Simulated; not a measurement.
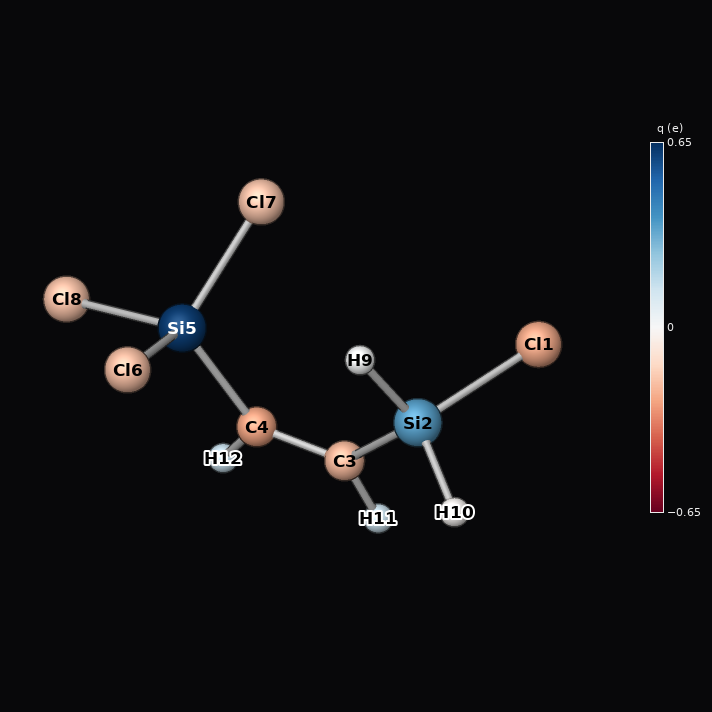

Atoms are coloured by their Mulliken charges. Computed geometry: PBE0-D4/def2-TZVP optimisation. No frequency run is at hand to confirm it as a minimum. Method: RKS PBE0-D4/def2-TZVP.

Give the Mulliken charges atom by atom.

```
atom  value (e)
 Cl1      −0.24
 Si2       0.35
  C3      −0.21
  C4      −0.25
 Si5       0.62
 Cl6      −0.19
 Cl7      −0.18
 Cl8      −0.18
  H9       0.01
 H10      −0.01
 H11       0.14
 H12       0.14
```

Mulliken values depend strongly on the basis set and can even reverse the polarity of a bond.

Run time: the PBE0-D4/def2-TZVP relaxation behind this (12 atoms in its input) took 16 s (wall time) on one NVIDIA H100 GPU, with 2 threads (processor not recorded). The GPU was shared, so the time is rough. The program was a development build.
